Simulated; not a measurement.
```xyz
10
charge 1, multiplicity 1
C    -0.9706    0.8359   -0.2999
C    -0.3295   -0.2643    0.5601
C     0.9637   -0.6436    0.0727
N     1.9887   -0.9264   -0.3352
H    -1.1177    0.4995   -1.3254
H    -1.9432    1.0663    0.1330
H    -0.3657    1.7417   -0.2969
H    -0.9347   -1.1792    0.5789
H    -0.1878    0.0546    1.6003
H     2.8968   -1.1844   -0.6876
```

Describe the molecule in this file.

Formula C3H6N(+). This geometry has Cs symmetry. Coordination: 2 C tetrahedral; 1 C linear; 1 N linear.

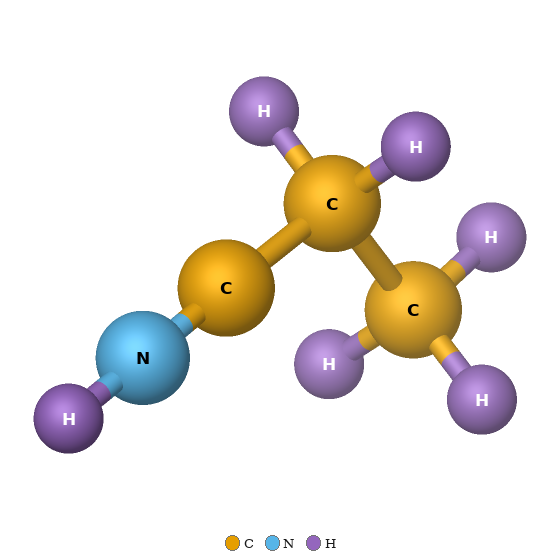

Simulated data, not a measurement (program: the program).

The B3LYP-D4/def2-TZVPP run behind this (10 atoms in its input) took 2.6 s of wall time on 2 threads of Arm Neoverse V1. The host was shared, so the time is rough. The program was a development build.
